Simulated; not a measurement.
# Bands of 1T-ZnCl₂ monolayer along high-symmetry lines

1T-ZnCl₂ monolayer, a = 3.557 Å in the plane. The plot shows bands calculated with the PBE functional (a plane-wave cutoff of 420 eV and 18 × 18 × 1 k-points). Zero is the top of the valence band.

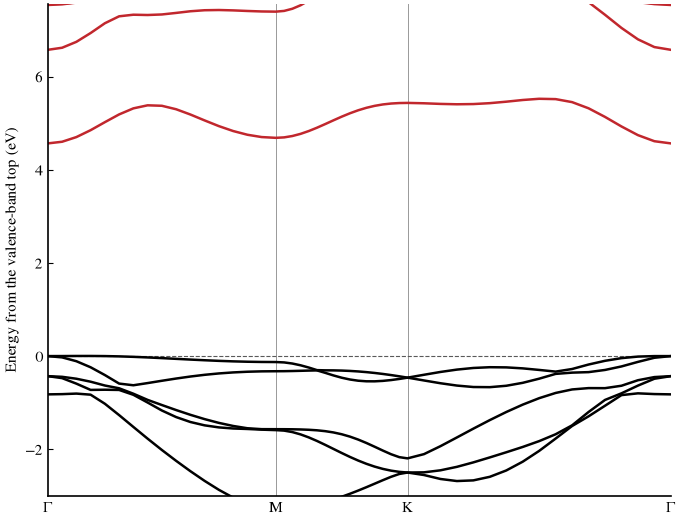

**Where on the path is the highest filled state?** Between Γ and M (about 19 % of the way from Γ).

**Where does the lowest empty state lie?** At Γ.

**Is the gap on this path direct, and how large is it?** It is indirect, but only by 3 meV: 4.56 eV.

Gaps from PBE tend to fall short of measured ones, often by a third or more.

Measured cost: 14 s on 2 threads of Arm Neoverse V1, shared host (SCF, bands and DOS, PBE-D3(BJ), ZnCl2, 3 atoms, k-mesh 18×18×1, cutoff 420 eV).
